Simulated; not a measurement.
# HfS2/HfS2 (1T bilayer): band edges against the vacuum level

How far do hybrids and GW move each band edge of HfS2/HfS2 (1T bilayer) on an absolute scale?

Method: density functionals and G0W0, plane waves, PAW, Coulomb interaction cut off across the vacuum.

### 1. Set-up

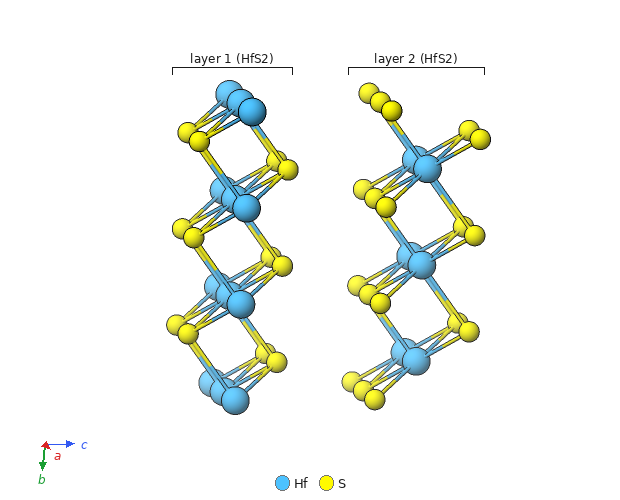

The cell as given, from the side, with the c axis across the page (hafnium blue, sulfur yellow). 2×3×1 cells are drawn. Bonds to atoms that aren't drawn are left out. Some periodic images of atoms are drawn too.

The cell holds 6 atoms: 2 Hf and 4 S. Cell: a = 3.570 Å, b = 3.570 Å, c = 40.500 Å, α = 90.0°, β = 90.0°, γ = 120.0°. Regions: layer 1 (HfS2), 3 atoms (1 Hf and 2 S); layer 2 (HfS2), 3 atoms (1 Hf and 2 S). Vacuum lies along c.

The structure was relaxed with PBEsol-D3(BJ). In the band run's own cell and settings the largest force is 0.08 eV/Å. The runs that relaxed it are not among those shown. Spin-orbit coupling is left out unless a step names it. The Coulomb interaction is cut off across the vacuum.

### 2. PBEsol, 6×6×1 mesh

The cheap functional maps the bands first; the places of the edges decide which points the dearer methods must see.

This step: DFT, PBEsol, plane waves, PAW; PAW set soft_1.

input.yaml

```yaml
crystal:
  lattice:
    - [3.5703808784, 0.0, 0.0]
    - [-1.7851904392, 3.0920405419, 0.0]
    - [0.0, 0.0, 40.5]
  atoms:
    - { symbol: Hf, position: [0.0, 0.0, 0.4290814333] }
    - { symbol: S, position: [0.3333333333, 0.6666666667, 0.4648810298] }
    - { symbol: S, position: [0.6666666667, 0.3333333333, 0.393216192] }
    - { symbol: Hf, position: [0.3333333333, 0.6666666667, 0.5709185667] }
    - { symbol: S, position: [0.6666666667, 0.3333333333, 0.606783808] }
    - { symbol: S, position: [0.0, 0.0, 0.5351189702] }
  periodic: [true, true, false]
kpoints:
  mp_grid: { grid: [6, 6, 1] }
  band_path:
    path:
      - [0, 0, 0]
      - [0.5, 0, 0]
      - [0.3333333333333, 0.3333333333333, 0]
      - [0, 0, 0]
    npoints: 10
hamiltonian:
  xc: pbesol
  pseudopotentials: { kind: paw, paw: { folder: soft_1 }, xc_functional: pbe }
scf:
  occupations: { method: fermi_dirac, width: 0.02 }
  n_extra_bands: 6
output:
  eigenvalues: true
  forces: true
  stress: true
  write_density: true
  write_potential: true
  elf: true
  volumetric_format: npy
```

On the command line:

```sh
dft run input.yaml --threads 8 --pin off --max-ram 17510MiB --backend cpu --events-out ev --progress --plain --runs-dir out
```

Numbers of over 12 decimals in the logs are rounded to 6 here.

Output:

```text
scf.n_extra_bands = 6 over 38 filled bands (N_el = 76.0): the run solves 44 bands
Engine: dft, aarch64-unknown-linux-gnu
Pseudopotentials: kind: paw
Pseudopotential: Hf, paw, valence charge 26, recommended cutoff 420 eV (normal), soft_1/Hf.paw
Pseudopotential: S, paw, valence charge 6, recommended cutoff 420 eV (normal), soft_1/S.paw
Functional definition: PBEsol
  exchange = pbesol_x
  correlation = pbesol_c
Crystal: 6 atoms, lattice volume = 447.110 Å³
Basis set: ecut = 420 eV, 8637 PW (Γ), exchange–correlation on 48×48×576 points (8 copies of the dense FFT grid, shifted against one another)
Bands: 44, of which v1, the nominal top of the filled ones, is band 38 counted from 1 (37 counted from 0)
Symmetry: 12 space group operations
Space group: P-3m1 (ITA 164), of the structure as read, at distance tolerance 7.6e-5 Å
k-points: 7 of 36
Non-local potential: Hf, projectors of the file, l = 0: 3, l = 1: 2, l = 2: 2, l = 3: 3
Non-local potential: S, projectors of the file, l = 0: 2, l = 1: 2, l = 2: 1
PAW form: soft (Blöchl's): semilocal exchange-correlation on the pseudo side does not see the compensation charge
PAW frozen core: Hf, regenerated for the run's functional, and the local potential with it (the file was generated under x = pbe(κ = 0.804, μ = 0.219515), c = pbe(β = 0.066725))
PAW frozen core: S, regenerated for the run's functional, and the local potential with it (the file was generated under x = pbe(κ = 0.804, μ = 0.219515), c = pbe(β = 0.066725))
PAW one-centre angular grid: Hf, 590 points (default); XC on 64 Gauss nodes
PAW one-centre angular grid: S, 110 points (default); XC on 64 Gauss nodes
Initial density: superposition of atomic densities (neutral atoms: chi_scale 0, normalization atom)
Initial wavefunctions: pseudopotential atomic-orbital guess
Functional: x = pbesol(κ = 0.804, μ = 0.123457), c = pbesol(β = 0.046)
SCF iter   1: F=—  HF=-34748.150851 eV  |F-HF|=—  |Δ(HF+E_count)|=         —  Δρ=2.71e-2  dr2=4.90e0  ethr=3.10e-3  ⟨swp⟩=14.3  Hψ=2068  notcnv=0
preconditioner: auto → Resta (q_TF=auto, 2.031 Å⁻¹)  ε∞=2.5  [insulator: Δε(μ)=1.642 eV  Ē_g=10.939 eV  σ=0.020 eV  W_gap=1.00  n_scr=26 (ndim 8)  ℏωp=13.6 eV  f_vac=0.699  D(μ)=0.00/eV (n_scr^D=0)  ε∞_Penn≈2.5  vacuum switching on, ρ_ref=8.7e-3 e/Å³]
SCF iter   2: F=—  HF=-34746.708792 eV  |F-HF|=—  |Δ(HF+E_count)|=    1.44e0  Δρ=1.06e-2  dr2=5.52e-1  ethr=3.10e-3  ⟨swp⟩=4.4  Hψ=785  notcnv=0  defer=12
SCF iter   3: F=—  HF=-34746.592576 eV  |F-HF|=—  |Δ(HF+E_count)|=   1.16e-1  Δρ=5.12e-3  dr2=1.05e-1  ethr=7.27e-4  ⟨swp⟩=3.3  Hψ=712  notcnv=0  defer=12
SCF iter   4: F=—  HF=-34746.581922 eV  |F-HF|=—  |Δ(HF+E_count)|=   1.07e-2  Δρ=2.13e-3  dr2=1.28e-2  ethr=1.39e-4  ⟨swp⟩=3.9  Hψ=656  notcnv=0  defer=12
SCF iter   5: F=—  HF=-34746.583644 eV  |F-HF|=—  |Δ(HF+E_count)|=   1.72e-3  Δρ=4.26e-4  dr2=3.93e-3  ethr=1.68e-5  ⟨swp⟩=3.0  Hψ=736  notcnv=0  defer=12
SCF iter   6: F=—  HF=-34746.583087 eV  |F-HF|=—  |Δ(HF+E_count)|=   5.57e-4  Δρ=2.30e-4  dr2=1.27e-3  ethr=5.18e-6  ⟨swp⟩=2.9  Hψ=635  notcnv=0  defer=12
SCF iter   7: F=—  HF=-34746.582978 eV  |F-HF|=—  |Δ(HF+E_count)|=   1.10e-4  Δρ=9.81e-5  dr2=4.29e-5  ethr=1.67e-6  ⟨swp⟩=3.4  Hψ=584  notcnv=0  defer=12
SCF iter   8: F=—  HF=-34746.583087 eV  |F-HF|=—  |Δ(HF+E_count)|=   1.09e-4  Δρ=3.76e-5  dr2=8.38e-6  ethr=5.64e-8  ⟨swp⟩=3.0  Hψ=710  notcnv=0  defer=12
SCF iter   9: F=—  HF=-34746.583095 eV  |F-HF|=—  |Δ(HF+E_count)|=   7.80e-6  Δρ=1.11e-5  dr2=4.61e-7  ethr=1.10e-8  ⟨swp⟩=2.9  Hψ=630  notcnv=0  defer=12
SCF iter  10: F=-34746.583095 eV  HF=-34746.583095 eV  |F-HF|=8.50e-9  |Δ(HF+E_count)|=   9.80e-8  Δρ=2.14e-6  dr2=2.65e-8  ethr=1.32e-10  ⟨swp⟩=29.3  Hψ=4091  notcnv=0
SCF 1 converged in 10 iterations: F = -34746.583095 eV  dr2 = 2.65e-8
[...]
NSCF: frozen V_eff on 31 k-points
WARN: The output density's exchange-correlation potential varies sharply where the density is thin. Do not read a vacuum level from v_tot or v_xc, or from such a field of the output density. On a cell that repeats whose density bears no net charge and no dipole along the vacuum's axis use v_es (v_loc + v_h of the components); under efield.dipole_correction with no amplitude use v_es + v_field, which holds any externa [...]
SCF converged after 10 iterations
Free energy (F): -34746.583095 eV
Harris-Foulkes:  -34746.583095 eV  (|F-HF|=8.50e-9)
Internal energy: -34746.583095 eV  (E = F + TS)
E sigma→0 (E₀):  -34746.583095 eV
Fermi energy:    -5.807374 eV
--- Per-component energies (eV) ---
  E_band       = -1573.314955
  E_kinetic    = 1236.299576
  E_local      = -332532.205955  (includes V_loc(G=0)·N_el)
  E_nonlocal   = 274.883206
  E_hartree    = 165226.157492
  E_xc         = -881.104697
  E_vxc        = -839.305640  (∫ρ·V_xc dr)
  E_paw        = -17523.441258  (= ΣΔE_a)
  E_vpaw       = -165.254179  (= ΣTr[D̂ρ^β])
  E_aug_tail   = 0.000175  (compensation charges beyond the density's cutoff)
  E_ewald      = 149450.078456
  E_core_change = 2.749910  (= ΣΔE_core)
  E_smearing   = -0.000000  (= −TS)
  E_closure    = 0.000000  (closes the sum)
  Σ components = -34746.583095   (vs F -34746.583095, Δ=0.00e0)
--- Forces (eV/Å), atoms counted from 1 ---
  atom   1  Hf     0.00000000     0.00000000    -0.07655516
  atom   2  S      0.00000000     0.00000000    -0.02835292
  atom   3  S      0.00000000    -0.00000000    -0.05797726
  atom   4  Hf    -0.00000000    -0.00000000     0.07655516
  atom   5  S      0.00000000     0.00000000     0.05797726
  atom   6  S      0.00000000    -0.00000000     0.02835292
  max |Σ_I F_I| component: 1.45e-18 eV/Å
--- 2D stress c σ (N/m, compression-positive) ---
        2.231118       0.000000       0.000000
        0.000000       2.231118       0.000000
        0.000000       0.000000       0.000000
  P = ½ c Tr σ = 2.2311 N/m
--- Band table (eV; the first three rows and the last of 7) ---
  k-point 0: bands = [... 34 lower, -6.3063, -6.3063, -6.2011, -6.2011, -4.3123, -4.3123, -4.2882, -4.2882, ... 2 higher]
  k-point 1: bands = [... 34 lower, -7.0609, -6.9543, -6.8292, -6.5080, -4.5386, -4.3809, -3.5024, -3.4290, ... 2 higher]
  k-point 2: bands = [... 34 lower, -7.4203, -7.3445, -7.2710, -7.1899, -5.1873, -4.8560, -2.5379, -2.4625, ... 2 higher]
  k-point 6: bands = [... 34 lower, -8.2958, -8.2636, -7.8636, -7.8636, -3.4943, -3.4943, -2.8266, -2.6652, ... 2 higher]
```

Elapsed: 4.9 s, on 8 threads of Arm Neoverse V1, shared host; peak memory 1.2 GiB; 35 s of CPU time.

Reading the cycles: dr2 is the Hartree energy of the density residual (eV), the measure of convergence; HF is the Harris–Foulkes estimate of the energy, which meets the free energy F at convergence.

Numbers from this step:

```yaml
filled_bands: 38
gap: 0.7954 eV
valence_top_at: Γ
conduction_bottom_at: M
least_direct_gap: 1.845 eV
cell_height: 40.5 Å
thickness_between_outer_atoms: 8.649 Å
ionisation_potential_top_face: 6.201 eV
electron_affinity_top_face: 5.406 eV
```

The gap is indirect, with the least direct gap 1.05 eV higher.

Table of planar mean of the electrostatic potential energy by height above the sheet's middle:

| height above the sheet's middle (Å) | planar mean of the electrostatic potential energy (eV) |
| --- | --- |
| -8 | -3.7e-4 |
| -6 | -0.200 |
| -4 | -12.7 |
| -2 | -12.6 |
| 0 | -0.860 |
| 2 | -12.6 |
| 4 | -12.7 |
| 6 | -0.200 |
| 8 | -3.7e-4 |

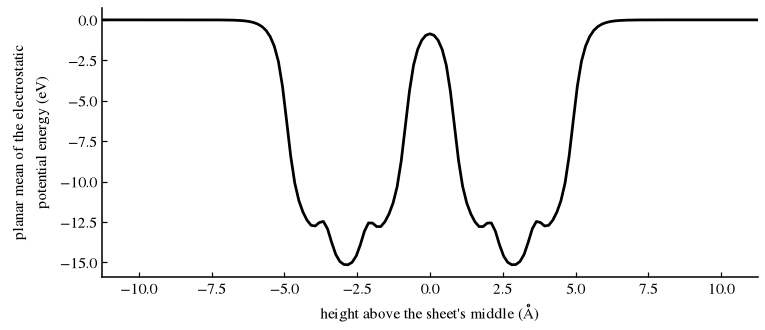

Planar mean of the electrostatic potential energy, plotted against height above the sheet's middle.

### 3. HSE06, 6×6×1 mesh

The screened hybrid is the usual rung above semilocal functionals: a quarter of exact exchange, cut off beyond a few ångström.

This step: DFT, HSE06, plane waves, PAW; PAW set soft_1.

input.yaml

```yaml
crystal:
  lattice:
    - [3.5703808784, 0.0, 0.0]
    - [-1.7851904392, 3.0920405419, 0.0]
    - [0.0, 0.0, 40.5]
  atoms:
    - { symbol: Hf, position: [0.0, 0.0, 0.4290814333] }
    - { symbol: S, position: [0.3333333333, 0.6666666667, 0.4648810298] }
    - { symbol: S, position: [0.6666666667, 0.3333333333, 0.393216192] }
    - { symbol: Hf, position: [0.3333333333, 0.6666666667, 0.5709185667] }
    - { symbol: S, position: [0.6666666667, 0.3333333333, 0.606783808] }
    - { symbol: S, position: [0.0, 0.0, 0.5351189702] }
  periodic: [true, true, false]
kpoints:
  mp_grid: { grid: [6, 6, 1] }
  band_path:
    path: [[0.0, 0.0, 0.0], [0.5, 0.0, 0.0], [0.3333333333, 0.3333333333, 0.0]]
    npoints: 1
hamiltonian:
  xc: hse06
  pseudopotentials: { kind: paw, paw: { folder: soft_1 } }
scf:
  occupations: { method: fixed }
  n_extra_bands: 6
output:
  eigenvalues: true
```

Output:

```text
[...]
davidson cushion auto → on  (no smearing: the cushion is to keep the highest requested band from converging to the state above it; pin scf.eigensolver.cushion to override)
Crystal: 6 atoms, lattice volume = 447.110 Å³
Basis set: ecut = 420 eV, 8637 PW (Γ)
Bands: 44, of which v1, the nominal top of the filled ones, is band 38 counted from 1 (37 counted from 0)
Symmetry: 12 space group operations
[...]
k-points: 7 of 36
[...]
iter 1 solved again at ethr=7.38e-3 eV; its pass at ethr=1.00e-1 eV (dr2=5.61e0 eV) is discarded
[...]
SCF iter   8: F=-35061.877562 eV  HF=-35061.877572 eV  |F-HF|=1.03e-5  |Δ(HF+E_count)|=   7.41e-5  Δρ=4.57e-5  dr2=1.42e-5  ethr=4.35e-7  ⟨swp⟩=3.9  Hψ=890  notcnv=0
SCF 1 stopped early in 8 iterations: F = -35061.877562 eV  dr2 = 1.42e-5
[...]
NSCF: frozen V_eff on 3 k-points
hybrid SCF converged: 2 outer / 12 inner (+8 warm-up), last move |dexx| = 3.33e-6 eV, tail = 2.10e-7 eV
Stability not checked: this state was not tested for a lower state beside it, because the functional holds exact exchange (a hybrid, or Hartree-Fock), whose exchange loop this test does not read (fock_operator; see scf.lower_state_search)
Free energy (F): -35065.198126 eV
Frozen-core exchange: fock
[...]
Internal energy: -35065.198126 eV  (E = F + TS)
E sigma→0 (E₀):  -35065.198126 eV
Fermi energy:    -6.848570 eV
[...]
--- Band table (eV; the first three rows and the last of 7) ---
  k-point 0: bands = [... 34 lower, -6.9611, -6.9611, -6.8486, -6.8486, -3.9239, -3.9239, -3.8987, -3.8987, ... 2 higher]
  k-point 1: bands = [... 34 lower, -7.7623, -7.6176, -7.4814, -7.1690, -4.1879, -4.0232, -3.0727, -2.9987, ... 2 higher]
  k-point 2: bands = [... 34 lower, -8.1769, -8.0640, -8.0167, -7.9239, -4.9026, -4.5497, -1.9881, -1.9046, ... 2 higher]
  k-point 6: bands = [... 34 lower, -9.1358, -9.1023, -8.6924, -8.6924, -3.0250, -3.0250, -2.3196, -2.1533, ... 2 higher]
  the weakly bound empty levels are not read free of the cell's end (exact_exchange)
```

Run time: 72 s. Hardware: 8 threads; peak memory 7.1 GiB.

This step gave:

```yaml
gap: 1.688 eV
valence_top_at: Γ
conduction_bottom_at: M
least_direct_gap: 2.876 eV
cell_height: 40.5 Å
thickness_between_outer_atoms: 8.649 Å
ionisation_potential_top_face: 6.849 eV
electron_affinity_top_face: 5.161 eV
exact_exchange_fraction: 0.25
```

The gap stands +0.89 eV against PBEsol.

### 4. G0W0@PBEsol, 304 bands, 6×6×1 mesh

G0W0 replaces the xc potential by the self-energy, built once from these orbitals. Only a window of levels is corrected, while the sums run over the empty bands that the input names. This step takes PAW set soft_1 files.

This step: G0W0 on PBEsol, plane waves, PAW; PAW set soft_1.

input.yaml, as its differences from that of step 3:

```diff
@@ -15,12 +15,12 @@
   mp_grid: { grid: [6, 6, 1] }
-  band_path:
-    path: [[0.0, 0.0, 0.0], [0.5, 0.0, 0.0], [0.3333333333, 0.3333333333, 0.0]]
-    npoints: 1
 hamiltonian:
-  xc: hse06
-  pseudopotentials: { kind: paw, paw: { folder: soft_1 } }
+  xc: pbesol
+  pseudopotentials: { kind: paw, paw: { folder: soft_1 }, xc_functional: pbe }
 scf:
   occupations: { method: fixed }
-  n_extra_bands: 6
-output:
-  eigenvalues: true
+gw:
+  n_empty_bands: 266
+  ecut_chi: 41
+  qp_bands: [v2, c2]
+  qp_kpoints: band_edges
+  screening: { model: contour_deformation }
```

Output:

```text
[...]
Crystal: 6 atoms, lattice volume = 447.110 Å³
Basis set: ecut = 420 eV, 8637 PW (Γ)
Bands: 46, of which v1, the nominal top of the filled ones, is band 38 counted from 1 (37 counted from 0)
Symmetry: 12 space group operations
[...]
k-points: 7 of 36
[...]
1    40     -4.3805   -10.6886    -4.0570   -15.6832  0.7414    -3.4089    -3.4428  root
[...]
3    37     -7.4262   -18.6159     2.6152   -15.7614  0.7260    -7.6674    -7.6655  root
     3    38     -7.2503   -18.7408     2.5633   -15.9611  0.7301    -7.4682    -7.4667  root
     3    39     -5.4053   -10.2969    -3.4008   -14.4939  0.7495    -4.5890    -4.6091  root
     3    40     -5.0547   -10.5556    -3.6243   -15.0428  0.7443    -4.1657    -4.1918  root
[key lines of the parts left out:]
SCF converged after 11 iterations
Free energy (F): -34746.583194 eV
Fermi energy:    -6.200678 eV
```

Wall time 62 s (8 threads); peak memory 3.3 GiB; 7.8 min of CPU time.

Numbers from this step:

| Item | Value |
| --- | --- |
| bands summed | 304 |
| plane waves in the screening matrix | 241 |
| G0W0 gap on the mesh | 1.697 eV |
| k of the valence top | 0, 0, 0 |
| k of the conduction bottom | 0, -0.5, 0 |
| starting gap on the mesh | 0.7954 eV |
| least direct G0W0 gap on the computed points | 2.858 eV |

The gap on the mesh goes from 0.80 eV to 1.70 eV, a correction of +0.90 eV. Between the two edge states, bare exchange in place of the xc potential would open the gap by 6.40 eV, and correlation takes back 5.49 eV.

### 5. G0W0@PBEsol, 697 bands, 6×6×1 mesh

Bands and screening cutoff are moved together, since each hides the error of the other.

input.yaml, as its differences from that of step 4:

```diff
@@ -20,5 +20,6 @@
   occupations: { method: fixed }
+  convergence: { dr2_threshold: 1.0e-10 }
 gw:
-  n_empty_bands: 266
-  ecut_chi: 41
+  n_empty_bands: 659
+  ecut_chi: 75.0
   qp_bands: [v2, c2]
```

Output:

```text
[...]
Crystal: 6 atoms, lattice volume = 447.110 Å³
Basis set: ecut = 420 eV, 8637 PW (Γ)
Bands: 46, of which v1, the nominal top of the filled ones, is band 38 counted from 1 (37 counted from 0)
Symmetry: 12 space group operations
[...]
k-points: 7 of 36
[...]
1    40     -4.3804   -10.6886    -4.2965   -15.6832  0.7356    -3.6650    -3.6823  root
[...]
3    37     -7.4262   -18.6159     2.3553   -15.7614  0.7185    -7.9346    -7.9253  root
     3    38     -7.2503   -18.7408     2.2934   -15.9611  0.7226    -7.7447    -7.7365  root
     3    39     -5.4052   -10.2969    -3.6170   -14.4939  0.7439    -4.8159    -4.8254  root
     3    40     -5.0547   -10.5556    -3.8546   -15.0428  0.7384    -4.4094    -4.4220  root
[key lines of the parts left out:]
SCF converged after 14 iterations
Free energy (F): -34746.583194 eV
Fermi energy:    -6.200649 eV
```

The job ended after 5.2 min (8 threads; peak memory 8.7 GiB; 39 min of CPU time).

This step gave:

```yaml
bands_summed: 697
plane_waves_in_the_screening_matrix: 711
g0w0_gap_on_the_mesh: 1.781 eV
k_of_the_valence_top: 0, 0, 0
k_of_the_conduction_bottom: 0, -0.5, 0
starting_gap_on_the_mesh: 0.7954 eV
least_direct_g0w0_gap_on_the_computed_points: 2.911 eV
```

Against the run with 6×6×1 mesh, 266 empty bands, screening to 41 eV, PAW set soft_1 files, the gap moves by +0.08 eV.

### 6. Edges on one scale

Energies in eV below the vacuum level of the top face. Times are wall times on 8 threads of Arm Neoverse V1, shared host, good to a factor of about two.

| level | mesh | ionisation potential | electron affinity | difference | time |
| --- | --- | --- | --- | --- | --- |
| PBEsol | 6×6×1 | 6.20 | 5.41 | 0.80 | 4.9 s |
| HSE06 | 6×6×1 | 6.85 | 5.16 | 1.69 | 72 s |
| G0W0@PBEsol, 304 bands | 6×6×1 | 6.31 | 4.61 | 1.70 | 62 s |
| G0W0@PBEsol, 697 bands | 6×6×1 | 6.61 | 4.83 | 1.78 | 5.2 min |

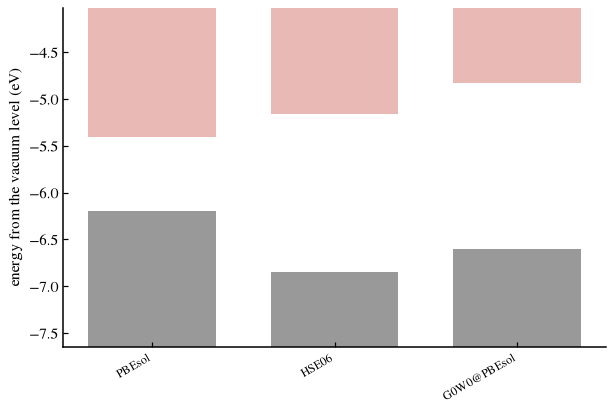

Valence (lower) and conduction (upper) bands against the vacuum level.

### 7. Summary of results

- PBEsol: IP 6.20 eV, EA 5.41 eV
- HSE06: IP 6.85 eV, EA 5.16 eV
- G0W0@PBEsol, 697 bands (short of the band limit): IP 6.61 eV, EA 4.83 eV
- estimated G0W0 limit: IP 6.84 eV, EA 4.99 eV
- known limits: not at the basis limit; coarse mesh for a sheet; no spin-orbit coupling

In words: From 304 to 697 bands the ionisation potential grows by +0.30 eV while the gap changes by +0.08 eV. A line in one over the bands estimates limits of 6.84 eV and 4.99 eV. Against PBEsol, G0W0 at that limit moves the valence edge by −0.64 eV and the conduction edge by +0.41 eV. Absolute G0W0 levels, the valence edge above all, usually converge more slowly with bands than the gap, and all values hold for this one mesh. The mesh in the plane is coarse for a sheet; gap and any exciton binding can still move on denser ones. The many-body steps are scalar-relativistic: spin-orbit coupling is not in them.

[Paths, hosts, dates, memory and timing lines, banners, echoed tables and standing remarks are left out of the program output.]

[Logs are printed without paths, hosts, clocks, repeated set-up lines and the standing remarks that a program may print on its own settings, such as how far it seeks lower states.]

[Runs of the session that timed out or met a known fault of the program may be left out.]

[Cells called generated may have been cut or substituted from an entry of the Crystallography Open Database or the Materials Project.]

[Hosts, paths, dates, database ids (printed as entryN), source tags and the programs' standing remarks are cut or masked in the printed files.]
